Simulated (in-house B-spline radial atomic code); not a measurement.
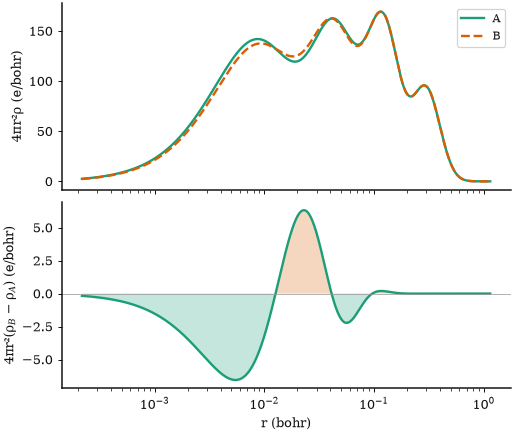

The U⁴³⁺ ion was computed in two configurations: [He] 2s1 2p6 3s2 3p6 3d10 4s2 4p6 4d10 4f4 (open shells shared over both j by 2j + 1); [He] 2s2 2p5 3s2 3p6 3d10 4s2 4p6 4d10 4f4 (2p1/2: 2, 2p3/2: 3, 4f5/2: 1.7143, 4f7/2: 2.2857). The calculation used an in-house B-spline radial code at this level: Dirac-Hartree-Fock, average of configuration, Fermi nucleus, basis-set limit.

The plot shows both radial densities and the radial density of run B less that of run A; on the logarithmic r axis, areas aren't charges.

Which run is A and which is B? Where does the charge move?

Answer. A is [He] 2s2 2p5 3s2 3p6 3d10 4s2 4p6 4d10 4f4 (2p1/2: 2, 2p3/2: 3, 4f5/2: 1.7143, 4f7/2: 2.2857); B is [He] 2s1 2p6 3s2 3p6 3d10 4s2 4p6 4d10 4f4 (open shells shared over both j by 2j + 1). B holds 0.12 electrons more than A where the difference is positive (most at r = 0.023 bohr) and 0.12 electrons fewer where it is negative (most at r = 0.0055 bohr), with no net change. The energy of B less that of A is 4641 eV.

Timing: of two timed runs behind this, the shorter took 0.78 s of wall time and the longer 0.8 s, on one thread (processor not recorded).
